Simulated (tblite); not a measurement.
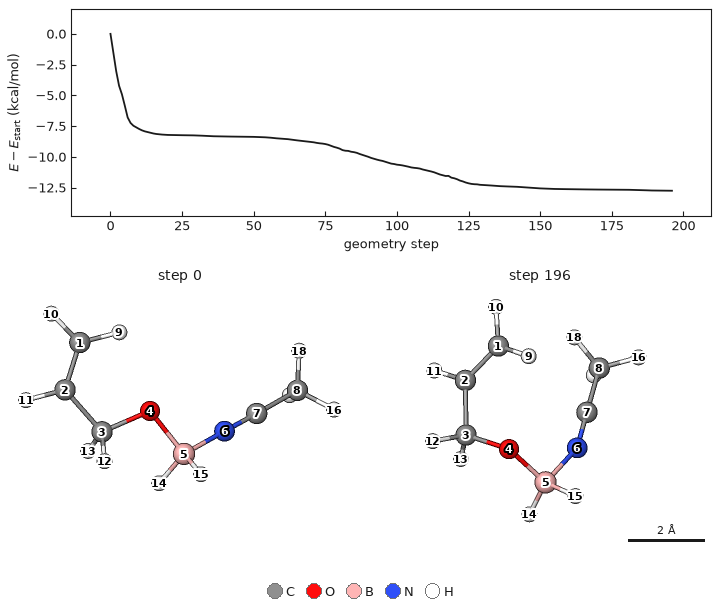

First and last geometry of a relaxation of C₅H₁₀BNO, with the history of the run. The picture is a ball-and-stick view, seen at a tilt.

Level of theory: GFN2-xTB geometry optimisation, gas phase in tblite. 

Q: Read the history and describe the run.

A: It converged. The energy falls by 12.8 kcal/mol in 196 geometry steps. An H atom moves most after the best rigid fit: 2.57 Å. By element the largest moves are H 2.57 Å, C 1.72 Å, O 1.27 Å, B 0.92 Å, N 0.63 Å. Among the contacts that change: B–N 1.496 → 1.580 Å, B–O 1.488 → 1.431 Å, C–C 1.482 → 1.428 Å, C–H 1.109 → 1.078 Å. Among the angles between lasting bonds that change: B–N–C 178.9° → 157.0°, C–O–B 106.3° → 120.1°, O–B–H 106.8° → 116.6°. Among other motions, groups turn about B–O by about 75°, C–O by about 70°.

Run time: the GFN2-xTB geometry optimisation behind this (18 atoms in its input) took 4.2 s of wall time on one thread of Intel Xeon at 2.5 GHz, with a peak memory of 0.18 GiB. The host was shared with other jobs, which can slow a run.
